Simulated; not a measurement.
# TlCrI6: what a guessed cell relaxes into

Aim: relax a trial structure of TlCrI6 and see where it ends.

Computed with an electronic-structure code (DFT PBE, scalar-relativistic, plane waves, PAW, unless a step's input says otherwise).

## Step 1: The starting structure

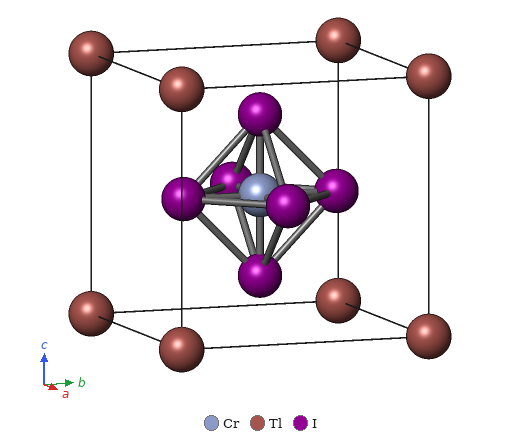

The starting structure, seen slightly off an axis (chromium light blue, thallium brown, iodine purple). Atoms on the faces are drawn again on the opposite ones.

As a file:

```
Cr Tl I
1.0
     6.88898    0.00000    0.00000
     0.00000    6.88898    0.00000
     0.00000    0.00000    6.88898
Cr Tl I
1 1 6
Direct
  0.50000 0.50000 0.50000
  0.00000 0.00000 0.00000
  0.80962 0.50000 0.50000
  0.19038 0.50000 0.50000
  0.50000 0.80962 0.50000
  0.50000 0.19038 0.50000
  0.50000 0.50000 0.80962
  0.50000 0.50000 0.19038
```

A structure generator made this guess: random cell by space group and Wyckoff sites (Pm-3m, No. 221). The dimensions are guesses.

## Step 2: Probe: one point on a coarse mesh

File input.yaml:

```yaml
crystal:
  lattice:
    - [6.88898378, 0.0, 0.0]
    - [0.0, 6.88898378, 0.0]
    - [0.0, 0.0, 6.88898378]
  atoms:
    - { symbol: Cr, position: [0.5, 0.5, 0.5], spin: 3.0 }
    - { symbol: Tl, position: [0.0, 0.0, 0.0] }
    - { symbol: I, position: [0.80962377, 0.5, 0.5] }
    - { symbol: I, position: [0.19037623, 0.5, 0.5] }
    - { symbol: I, position: [0.5, 0.80962377, 0.5] }
    - { symbol: I, position: [0.5, 0.19037623, 0.5] }
    - { symbol: I, position: [0.5, 0.5, 0.80962377] }
    - { symbol: I, position: [0.5, 0.5, 0.19037623] }
basis:
  ecutwfc: 420
kpoints:
  mp_grid: { grid: [4, 4, 4] }
hamiltonian:
  xc: pbe
scf:
  occupations: { method: gaussian, width: 0.1 }
  lower_state_search: "off"
output:
  forces: true
  stress: true
  eigenvalues: true
  populations: true
magnetization:
  spin_polarized: true
```

Command:

```
> dft run input.yaml --threads 1 --pin off --max-ram 2560MiB --backend cpu --events-out ev --progress --plain --runs-dir out
```

Standard output (excerpt; [...] marks lines left out):

```text
[...]
SCF converged after 16 iterations
an eigenvalue changed by more than its tolerance at an iteration that met the thresholds in force, so the SCF went on 1 time: the last check found none over its tolerance
Magnetization: 2.4660 μB (65.7330 up, 63.2670 down)
Absolute magnetization: 2.6023 μB (∫|ρ↑−ρ↓|, with the PAW one-centre terms)
Spin contamination: 0.1479 ħ² per cell (⟨S²⟩ above its minimum at these occupations)
[...]
Free energy (F): -59880.015149 eV
[...]
E sigma→0 (E₀):  -59879.999351 eV
Entropy (-TS):   -0.031595 eV (-3.949 meV/atom)
Fermi energy:    6.706219 eV
[...]
--- Forces (eV/Å), atoms counted from 1 ---
  atom   1  Cr     0.00000000     0.00000000     0.00000000
[...]
  atom   7  I     -0.00000000     0.00000000     7.85508150
  atom   8  I      0.00000000     0.00000000    -7.85508150
[...]
--- Stress (GPa, compression-positive) ---
       33.604704      -0.000000       0.000000
       -0.000000      33.604704       0.000000
        0.000000       0.000000      33.604704
  P = ⅓ Tr σ = 33.6047 GPa (336.047 kbar)
--- Band table (eV; the first three rows and the last of 20) ---
[...]
--- Löwdin populations: 8 sites ---
  site symbol       q [e]    m [muB]
     0     Cr     14.4157     1.7315
     1     Tl     12.5612    -0.0269
     2      I     16.8502     0.1151
     3      I     16.8502     0.1151
     4      I     16.8502     0.1151
     5      I     16.8502     0.1151
     6      I     16.8502     0.1151
     7      I     16.8502     0.1151
  spilling = 0.007145 (of n_electrons = 129.000000)
```

Wall time 42 s (1 thread of Intel Xeon Platinum 8488C (Sapphire Rapids), shared host); peak memory 0.95 GiB.

Site by site:

| atom | moment in the atom's sphere (μB) | Löwdin electrons |
| --- | --- | --- |
| Cr1 | 1.48 | 14.42 |
| Tl2 | -0.02 | 12.56 |
| I3 | 0.02 | 16.85 |
| I4 | 0.02 | 16.85 |
| I5 | 0.02 | 16.85 |
| I6 | 0.02 | 16.85 |
| I7 | 0.02 | 16.85 |
| I8 | 0.02 | 16.85 |

The Löwdin counts miss 0.92 of the 129 electrons, which the atomic orbitals do not span, so they are no charges.

Read-out: pressure 33.6 GPa, largest force 7.86 eV/Å, gap on this mesh none (metal). A cheap, loose relaxation comes first.

## Step 3: Coarse relaxation

Changes to input.yaml since step 2:

```diff
@@ -30 +30,6 @@
   spin_polarized: true
+relax:
+  adjacent_minimum: "off"
+  f_tol: 0.04
+  max_steps: 70
+  cell: { stress_tol: 0.4 }
```

Command:

```
> dft run input.yaml --threads 1 --pin off --max-ram 2560MiB --backend cpu --events-out ev --progress --plain --runs-dir out
```

Standard output:

```text
Warning: RAYON_NUM_THREADS=1 ignored (pool sized by the plan → 1); use --threads N
Engine: dft, x86_64-unknown-linux-gnu
Pseudopotentials: kind: paw
Pseudopotential: Cr, paw, valence charge 14, recommended cutoff 420 eV (normal), Cr.paw
Pseudopotential: Tl, paw, valence charge 13, recommended cutoff 420 eV (normal), Tl.paw
Pseudopotential: I, paw, valence charge 17, recommended cutoff 420 eV (normal), I.paw
Functional definition: PBE
  parameter kappa = 0.804
  parameter beta = 0.06672455060314922
  exchange = pbe_x(kappa = kappa, mu = beta*pi^2/3)
  correlation = pbe_c(beta = beta)
Crystal: 8 atoms, lattice volume = 326.938 Å³
Basis set: ecut = 420 eV, 6403 PW (Γ), exchange–correlation on 96×96×96 points (8 copies of the dense FFT grid, shifted against one another)
Bands: 80, of which v1, the nominal top of the filled ones, is band 65 counted from 1 (64 counted from 0)
Symmetry: 48 space group operations
Space group: Pm-3m (ITA 221), of the structure as read, at distance tolerance 6.9e-5 Å
Magnetic group: BNS 221.92 (UNI 1594), of the structure as read, at distance tolerance 6.9e-5 Å
k-points: 10 of 64
Non-local potential: Cr, projectors of the file, l = 0: 3, l = 1: 2, l = 2: 3, l = 3: 1
Non-local potential: Tl, projectors of the file, l = 0: 2, l = 1: 2, l = 2: 2, l = 3: 1
Non-local potential: I, projectors of the file, l = 0: 2, l = 1: 2, l = 2: 2, l = 3: 2
PAW form: soft (Blöchl's): semilocal exchange-correlation on the pseudo side does not see the compensation charge
PAW one-centre angular grid: Cr, 590 points (default); XC on 64 Gauss nodes
PAW one-centre angular grid: Tl, 590 points (default); XC on 64 Gauss nodes
PAW one-centre angular grid: I, 590 points (default); XC on 64 Gauss nodes
Starting moments: Σ|m| = 3 μB on 1 of 8 sites
Initial wavefunctions: pseudopotential atomic-orbital guess
Functional: x = pbe(κ = 0.804, μ = 0.2195149727645171), c = pbe(β = 0.06672455060314922)
SCF iter   1: F=—  HF=-59888.493832 eV  |F-HF|=—  |Δ(HF+E_count)|=         —  Δρ=9.68e-2 (↑2.95e-2 ↓9.68e-2)  dr2=9.12e1  dr2_m=3.74e0  M=0.577 μB ∫|m|=0.691 μB  β_m=0.30  ethr=3.10e-3  ⟨swp⟩=8.2  Hψ=7290  notcnv=0  defer=29
preconditioner: auto → none  [metal: Δε(μ)=0.040 eV  Ē_g=11.435 eV  σ=0.100 eV  W_gap=0.22  n_scr=80 (ndim 8)  ℏωp=16.0 eV  f_vac=0.342  D(μ)=3.70/eV (n_scr^D=18)  sad-step TF]
SCF iter   2: F=—  HF=-59882.634042 eV  |F-HF|=—  |Δ(HF+E_count)|=    5.86e0  Δρ=6.52e-2 (↑6.52e-2 ↓1.99e-2)  dr2=2.21e1  dr2_m=2.00e0  M=1.272 μB ∫|m|=1.604 μB  β_m=0.30  ethr=3.10e-3  ⟨swp⟩=4.3  Hψ=3651  notcnv=0  defer=174
Mixer restart at iter 2: flushing history
spin-set hold released at iteration 2 (the charge has settled, or the pull on large starting moments outlasts its swing): the magnetisation degrees of freedom join the quasi-Newton model from the next iteration; the mixer history was flushed
SCF iter   3: F=—  HF=-59891.047529 eV  |F-HF|=—  |Δ(HF+E_count)|=    8.41e0  Δρ=9.76e-2 (↑3.95e-2 ↓9.76e-2)  dr2=1.09e2  dr2_m=2.60e0  M=0.533 μB ∫|m|=0.574 μB  β_m=0.15  ethr=3.10e-3  ⟨swp⟩=3.9  Hψ=3928  notcnv=0  defer=138  recentre
SCF iter   4: F=—  HF=-59880.765214 eV  |F-HF|=—  |Δ(HF+E_count)|=    1.03e1  Δρ=2.88e-2 (↑2.88e-2 ↓1.31e-2)  dr2=3.62e0  dr2_m=3.51e-1  M=2.327 μB ∫|m|=2.407 μB  β_m=0.21  ethr=3.10e-3  ⟨swp⟩=4.0  Hψ=3656  notcnv=0  defer=181
SCF iter   5: F=—  HF=-59880.088008 eV  |F-HF|=—  |Δ(HF+E_count)|=   6.77e-1  Δρ=1.79e-2 (↑1.79e-2 ↓6.85e-3)  dr2=1.70e0  dr2_m=1.77e-1  M=2.007 μB ∫|m|=2.224 μB  β_m=0.22  ethr=2.81e-3  ⟨swp⟩=3.3  Hψ=2746  notcnv=0  defer=154
SCF iter   6: F=—  HF=-59879.971388 eV  |F-HF|=—  |Δ(HF+E_count)|=   1.17e-1  Δρ=3.64e-3 (↑3.30e-3 ↓3.64e-3)  dr2=7.55e-2  dr2_m=2.22e-2  M=2.233 μB ∫|m|=2.400 μB  β_m=0.39  ethr=1.32e-3  ⟨swp⟩=2.8  Hψ=2623  notcnv=0  defer=145
SCF iter   7: F=—  HF=-59880.008838 eV  |F-HF|=—  |Δ(HF+E_count)|=   3.74e-2  Δρ=2.08e-3 (↑2.08e-3 ↓1.98e-3)  dr2=4.96e-2  dr2_m=3.37e-3  M=2.350 μB ∫|m|=2.477 μB  β_m=0.49  ethr=5.85e-5  ⟨swp⟩=2.1  Hψ=2975  notcnv=0  defer=145
SCF iter   8: F=—  HF=-59880.014142 eV  |F-HF|=—  |Δ(HF+E_count)|=   5.30e-3  Δρ=1.56e-3 (↑1.56e-3 ↓4.87e-4)  dr2=1.00e-2  dr2_m=2.68e-3  M=2.393 μB ∫|m|=2.525 μB  β_m=0.45  ethr=3.84e-5  ⟨swp⟩=2.0  Hψ=2132  notcnv=0  defer=145
SCF iter   9: F=—  HF=-59880.014482 eV  |F-HF|=—  |Δ(HF+E_count)|=   3.40e-4  Δρ=1.07e-3 (↑1.07e-3 ↓5.25e-4)  dr2=3.03e-3  dr2_m=1.84e-3  M=2.409 μB ∫|m|=2.540 μB  β_m=0.73  ethr=7.75e-6  ⟨swp⟩=1.4  Hψ=1693  notcnv=0  defer=145
SCF iter  10: F=—  HF=-59880.015147 eV  |F-HF|=—  |Δ(HF+E_count)|=   6.65e-4  Δρ=7.53e-4 (↑7.53e-4 ↓4.00e-4)  dr2=2.27e-3  dr2_m=9.65e-4  M=2.435 μB ∫|m|=2.565 μB  β_m=0.80  ethr=2.35e-6  ⟨swp⟩=1.7  Hψ=1564  notcnv=0  defer=145
SCF iter  11: F=—  HF=-59880.015404 eV  |F-HF|=—  |Δ(HF+E_count)|=   2.57e-4  Δρ=3.65e-4 (↑3.65e-4 ↓8.21e-5)  dr2=1.47e-3  dr2_m=1.07e-4  M=2.467 μB ∫|m|=2.601 μB  β_m=0.78  ethr=1.76e-6  ⟨swp⟩=2.0  Hψ=1594  notcnv=0  defer=145
SCF iter  12: F=—  HF=-59880.015232 eV  |F-HF|=—  |Δ(HF+E_count)|=   1.72e-4  Δρ=1.42e-4 (↑1.42e-4 ↓2.98e-5)  dr2=2.44e-4  dr2_m=1.20e-5  M=2.468 μB ∫|m|=2.605 μB  β_m=0.89  ethr=1.14e-6  ⟨swp⟩=1.4  Hψ=1505  notcnv=0  defer=145
SCF iter  13: F=—  HF=-59880.015210 eV  |F-HF|=—  |Δ(HF+E_count)|=   2.13e-5  Δρ=8.88e-6 (↑8.88e-6 ↓6.95e-6)  dr2=5.97e-7  dr2_m=5.61e-8  M=2.466 μB ∫|m|=2.605 μB  β_m=0.79  ethr=1.89e-7  ⟨swp⟩=1.8  Hψ=1697  notcnv=0  defer=145
SCF iter  14: F=—  HF=-59880.015149 eV  |F-HF|=—  |Δ(HF+E_count)|=   6.15e-5  Δρ=5.26e-6 (↑3.19e-6 ↓5.26e-6)  dr2=2.03e-7  dr2_m=1.09e-8  M=2.466 μB ∫|m|=2.606 μB  β_m=0.74  ethr=4.63e-10  ⟨swp⟩=3.0  Hψ=3127  notcnv=0  defer=145
iter 15 did not close the SCF: its close was put off until two iterations running show no level that it waits for move by more than its bar (scf_convergence_deferred on its scf_iter line)
SCF iter  15: F=-59880.015149 eV  HF=-59880.015149 eV  |F-HF|=4.32e-9  |Δ(HF+E_count)|=   9.69e-9  Δρ=1.53e-6 (↑1.03e-6 ↓1.53e-6)  dr2=1.25e-8  dr2_m=2.08e-9  M=2.466 μB ∫|m|=2.605 μB  β_m=0.87  ethr=7.75e-11  ⟨swp⟩=16.4  Hψ=8574  notcnv=0
iter 16 did not close the SCF: its close was put off until two iterations running show no level that it waits for move by more than its bar (scf_convergence_deferred on its scf_iter line)
SCF iter  16: F=-59880.015149 eV  HF=-59880.015149 eV  |F-HF|=2.49e-9  |Δ(HF+E_count)|=   5.17e-9  Δρ=6.68e-7 (↑6.68e-7 ↓3.17e-7)  dr2=2.69e-9  dr2_m=2.50e-10  M=2.466 μB ∫|m|=2.605 μB  β_m=0.79  ethr=9.73e-12  ⟨swp⟩=1.9  Hψ=4583  notcnv=0
SCF iter  17: F=-59880.015149 eV  HF=-59880.015149 eV  |F-HF|=4.13e-9  |Δ(HF+E_count)|=  3.06e-10  Δρ=5.33e-7 (↑5.33e-7 ↓4.70e-7)  dr2=4.37e-9  dr2_m=2.18e-11  M=2.466 μB ∫|m|=2.605 μB  ethr=2.08e-12  ⟨swp⟩=1.4  Hψ=4445  notcnv=0
SCF 1 converged in 17 iterations: F = -59880.015149 eV  dr2 = 4.37e-9
relax step   1: F+E_penalty+E_count = -59880.01514870 eV  Δ(F+E_penalty+E_count) = +0.000e0 eV  max|allowed force component| = 7.855e0 eV/Å  Δτ_max = 0.0000 Å  P = +33.605 GPa  Ω = 326.938 Å³  (17 SCF iters, dr2 threshold 1.00e-7 eV, accepted)
[... from here on, the SCF cycles and remarks between the steps are left out ...]
relax step   2: F+E_penalty+E_count = -59889.21595192 eV  Δ(F+E_penalty+E_count) = -9.201e0 eV  max|allowed force component| = 3.112e0 eV/Å  Δτ_max = 0.1329 Å  P = +17.919 GPa  Ω = 377.073 Å³  energy of the carried Pulay correction = -8.878e-3 eV  (17 SCF iters, dr2 threshold 8.00e-7 eV, accepted)
relax step   3: F+E_penalty+E_count = -59894.27083613 eV  Δ(F+E_penalty+E_count) = -5.055e0 eV  max|allowed force component| = 9.737e-2 eV/Å  Δτ_max = 0.0531 Å  P = +9.675 GPa  Ω = 431.961 Å³  energy of the carried Pulay correction = -1.727e-2 eV  (12 SCF iters, dr2 threshold 8.00e-7 eV, accepted)
relax step   4: F+E_penalty+E_count = -59896.76528732 eV  Δ(F+E_penalty+E_count) = -2.494e0 eV  max|allowed force component| = 1.925e-2 eV/Å  Δτ_max = 0.0139 Å  P = +3.990 GPa  Ω = 492.101 Å³  energy of the carried Pulay correction = -2.519e-2 eV  (12 SCF iters, dr2 threshold 8.00e-7 eV, accepted)
relax step   5: F+E_penalty+E_count = -59897.41597534 eV  Δ(F+E_penalty+E_count) = -6.507e-1 eV  max|allowed force component| = 9.069e-2 eV/Å  Δτ_max = 0.0108 Å  P = +0.027 GPa  Ω = 545.093 Å³  energy of the carried Pulay correction = -3.130e-2 eV  (12 SCF iters, dr2 threshold 8.00e-7 eV, accepted)
relax step   6: F+E_penalty+E_count = -59897.41675170 eV  Δ(F+E_penalty+E_count) = -7.764e-4 eV  max|allowed force component| = 6.418e-2 eV/Å  Δτ_max = 0.0015 Å  P = -0.017 GPa  Ω = 545.833 Å³  energy of the carried Pulay correction = -3.138e-2 eV  (6 SCF iters, dr2 threshold 5.14e-7 eV, accepted)
relax step   7: F+E_penalty+E_count = -59897.41745022 eV  Δ(F+E_penalty+E_count) = -6.985e-4 eV  max|allowed force component| = 7.419e-3 eV/Å  Δτ_max = 0.0028 Å  P = -0.006 GPa  Ω = 545.959 Å³  energy of the carried Pulay correction = -3.139e-2 eV  (7 SCF iters, dr2 threshold 2.57e-7 eV, accepted)
relax step   8: F+E_penalty+E_count = -59898.24842833 eV  Δ(F+E_penalty+E_count) = -8.310e-1 eV  max|allowed force component| = 3.347e-2 eV/Å  Δτ_max = 0.0000 Å  P = +2.500 GPa  Ω = 545.959 Å³  stress off target by 2.50e0 GPa  SCF on the basis re-selected at this cell (its energy is not comparable with the rows above)  (14 SCF iters)
relax step   9: F+E_penalty+E_count = -59898.79391760 eV  Δ(F+E_penalty+E_count) = -5.455e-1 eV  max|allowed force component| = 9.042e-2 eV/Å  Δτ_max = 0.0160 Å  P = +1.111 GPa  Ω = 595.717 Å³  energy of the carried Pulay correction = -4.910e-3 eV  (14 SCF iters, dr2 threshold 8.00e-7 eV, accepted)
relax step  10: F+E_penalty+E_count = -59899.05049693 eV  Δ(F+E_penalty+E_count) = -2.566e-1 eV  max|allowed force component| = 3.606e-2 eV/Å  Δτ_max = 0.0517 Å  P = +0.081 GPa  Ω = 671.913 Å³  energy of the carried Pulay correction = -1.622e-2 eV  (16 SCF iters, dr2 threshold 8.00e-7 eV, accepted)
relax step  11: F+E_penalty+E_count = -59899.06640217 eV  Δ(F+E_penalty+E_count) = -1.591e-2 eV  max|allowed force component| = 3.643e-2 eV/Å  Δτ_max = 0.0000 Å  P = +0.112 GPa  Ω = 671.913 Å³  stress off target by 1.12e-1 GPa  SCF on the basis re-selected at this cell (its energy is not comparable with the rows above)  (13 SCF iters)
basis re-selected at this cell: Δ(F+E_penalty+E_count) = -1.591e-2 eV, ΔP = +0.032 GPa vs the last step (what re-selecting the basis moved, of the pressure what is left beyond the Pulay correction that the steps carried, after the strain that the cell walked since its last selection, with what the two solves' SCF thresholds leave and, on support functions, any second-order correction that the steps lacked; it is no measure of the basis error at this ecutwfc). This SCF's stress stands 1.12e-1 GPa from its target on what of the cell is left free (relax.cell.stress_tol is 4.00e-1 GPa) and its largest allowed force component is 3.64e-2 eV/Å (relax.f_tol is 4.00e-2 eV/Å): within both
SCF converged after 13 iterations
Magnetization: 2.3252 μB (65.6626 up, 63.3374 down)
Absolute magnetization: 3.6302 μB (∫|ρ↑−ρ↓|, with the PAW one-centre terms)
Spin contamination: 0.6116 ħ² per cell (⟨S²⟩ above its minimum at these occupations)
Per-site moments (μB) at R_I (Å): [(2.7153917819382163, 1.1097457625405802), (0.007697323216833251, 2.6480414660611475), (-0.07250119266836354, 1.1097457625405804), (-0.07250119266836329, 1.1097457625405802), (-0.07250119266836312, 1.1097457625405804), (-0.07250119266836313, 1.1097457625405802), (-0.0725011926683631, 1.1097457625405804), (-0.07250119266836329, 1.1097457625405802)]
Free energy (F): -59899.066402 eV
Harris-Foulkes:  -59899.066402 eV  (|F-HF|=1.96e-10)
Internal energy: -59898.983554 eV  (E = F + TS)
E sigma→0 (E₀):  -59899.024978 eV
Entropy (-TS):   -0.082848 eV (-10.356 meV/atom)
Fermi energy:    0.102820 eV
--- Per-component energies (eV) ---
  E_band       = -3366.576940
  E_kinetic    = 1799.329368
  E_local      = -27737.040052  (includes V_loc(G=0)·N_el)
  E_nonlocal   = -146.731151
  E_hartree    = 13402.281281
  E_xc         = -1132.521389
  E_vxc        = -1082.352497  (∫ρ·V_xc dr)
  E_paw        = -40253.127479  (= ΣΔE_a)
  E_vpaw       = -3004.346267  (= ΣTr[D̂ρ^β])
  E_aug_tail   = 0.000356  (compensation charges beyond the density's cutoff)
  E_ewald      = -5831.174488
  E_smearing   = -0.082848  (= −TS)
  E_closure    = -0.000000  (closes the sum)
  Σ components = -59899.066402   (vs F -59899.066402, Δ=0.00e0)
--- Forces (eV/Å), atoms counted from 1 ---
  atom   1  Cr    -0.00000000    -0.00000000    -0.00000000
  atom   2  Tl     0.00000000     0.00000000     0.00000000
  atom   3  I     -0.03643450     0.00000000     0.00000000
  atom   4  I      0.03643450    -0.00000000    -0.00000000
  atom   5  I      0.00000000    -0.03643450    -0.00000000
  atom   6  I     -0.00000000     0.03643450     0.00000000
  atom   7  I     -0.00000000     0.00000000    -0.03643450
  atom   8  I      0.00000000    -0.00000000     0.03643450
  max |Σ_I F_I| component: 6.94e-18 eV/Å
--- Stress (GPa, compression-positive) ---
        0.112227       0.000000       0.000000
        0.000000       0.112227       0.000000
        0.000000       0.000000       0.112227
  P = ⅓ Tr σ = 0.1122 GPa (1.122 kbar)
--- Band table (eV; the first three rows and the last of 20) ---
  k-point 0 ↑: bands = ["-72.1012", "-43.9383", "-43.9383", "-43.9383", "-43.9324", "-43.9316", "-43.9316", "-43.8930", "-43.8930", "-43.8930", "-43.8921", "-43.8921", "-43.8921", "-43.8918", "-43.8918", "-43.8918", "-43.8895", "-43.8895", "-43.8895", "-43.7993", "-43.7992", "-43.7992", "-43.7991", "-43.7991", "-43.7991", "-43.7988", "-43.7988", "-43.7987", "-43.7987", "-43.7987", "-43.7981", "-43.4397", "-43.4397", "-43.4397", "-13.7744", "-13.7744", "-13.7737", "-13.7737", "-13.7737", "-12.0543", "-11.3817", "-11.3817", "-11.0963", "-11.0963", "-11.0963", "-7.3350", "-4.2966", "-2.8435", "-2.8435", "-2.2432", "-2.2432", "-2.2432", "-1.9319", "-1.9319", "-1.9319", "-1.0676", "-1.0676", "-1.0676", "-0.0902", "-0.0902", "-0.0902", "0.0206", "0.0206", "0.0206", "0.2155", "0.2155", "0.2155", "0.7383", "0.7383", "0.7383", "1.3586", "1.3586", "3.6498", "4.9132", "4.9132", "5.1812", "6.0253", "6.0253", "6.0253", "6.4851"]
[... 3 lines left out ...]
--- Relaxed structure (9 steps of the walk, 9 accepted, 2 SCFs on fresh bases) ---
  F+E_penalty+E_count = -59899.06640217 eV   max|allowed force component| = 3.643e-2 eV/Å   (the final SCF, on the basis selected at the relaxed cell)
  cell:  # Å, volume = 671.9129 Å³
    - [8.75865998650575, -6.546092940859155e-33, -5.266214691683848e-33]
    - [-5.51893030385263e-33, 8.75865998650575, 5.135813185032629e-34]
    - [-1.1575641436577448e-33, 5.135813185032629e-34, 8.75865998650575]
  atoms:
    - { symbol: Cr, position: [0.5, 0.5, 0.5] }
    - { symbol: Tl, position: [-9.95441266806236e-19, -4.878842572489064e-19, -8.026482941836848e-19] }
    - { symbol: I, position: [0.8071580312306907, 0.5, 0.5] }
    - { symbol: I, position: [0.19284196876930934, 0.5, 0.5] }
    - { symbol: I, position: [0.5, 0.8071580312306907, 0.5] }
    - { symbol: I, position: [0.5, 0.19284196876930934, 0.5] }
    - { symbol: I, position: [0.5, 0.5, 0.8071580312306907] }
    - { symbol: I, position: [0.5, 0.5, 0.19284196876930937] }
--- Löwdin populations: 8 sites ---
  site symbol       q [e]    m [muB]
     0     Cr     13.4272     2.9175
     1     Tl     12.0582     0.0129
     2      I     17.2022    -0.1078
     3      I     17.2022    -0.1078
     4      I     17.2022    -0.1078
     5      I     17.2022    -0.1078
     6      I     17.2022    -0.1078
     7      I     17.2022    -0.1078
  spilling = 0.002339 (of n_electrons = 129.000000)
```

Run time: 8 min. Hardware: 1 thread of Intel Xeon Platinum 8488C (Sapphire Rapids), shared host; peak memory 1.6 GiB.

The steps of the relaxation:

```
step  energy from step 1 (eV/cell)  largest force component (eV/Å)  pressure (GPa)  volume (Å³)
   1                        0.0000                          7.8551           33.60       326.94
   2                       -9.2008                          3.1125           17.92       377.07
   3                      -14.2557                          0.0974            9.68       431.96
   4                      -16.7501                          0.0192            3.99       492.10
   5                      -17.4008                          0.0907            0.03       545.09
   6                      -17.4016                          0.0642           -0.02       545.83
   7                      -17.4023                          0.0074           -0.01       545.96
   8                      -18.2333                          0.0335            2.50       545.96
   9                      -18.7788                          0.0904            1.11       595.72
  10                      -19.0353                          0.0361            0.08       671.91
  11                      -19.0513                          0.0364            0.11       671.91
```

Step 1 is the start. Steps 8, 11 each repeat the geometry before them on a plane-wave basis chosen anew, so the energy can jump there without any move.

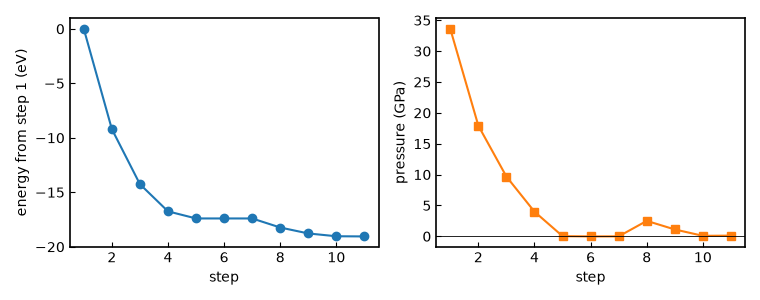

Energy and pressure along the relaxation.

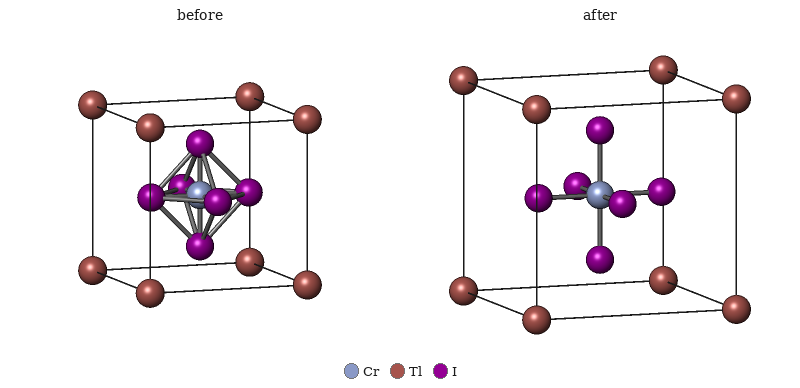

Before and after, at one scale.

|  | before | after | change |
| --- | --- | --- | --- |
| a (Å) | 6.889 | 8.759 | +27.1 % |
| b (Å) | 6.889 | 8.759 | +27.1 % |
| c (Å) | 6.889 | 8.759 | +27.1 % |
| volume (Å³/atom) | 40.87 | 83.99 | +105.5 % |
| shortest distance (Å) | 2.133 | 2.690 | +26.1 % |
| space group (0.01 Å) | Pm-3m | Pm-3m | same |

The run keeps the 48 symmetry operations of the start, so it could not have lowered the symmetry.

Per atom:

| atom | moment in the atom's sphere (μB) | Löwdin electrons |
| --- | --- | --- |
| Cr1 | 2.72 | 13.43 |
| Tl2 | 0.01 | 12.06 |
| I3 | -0.07 | 17.20 |
| I4 | -0.07 | 17.20 |
| I5 | -0.07 | 17.20 |
| I6 | -0.07 | 17.20 |
| I7 | -0.07 | 17.20 |
| I8 | -0.07 | 17.20 |

The Löwdin counts miss 0.30 of the 129 electrons, which the atomic orbitals do not span, so they are no charges.

(Part 1 of 2 ends here.)
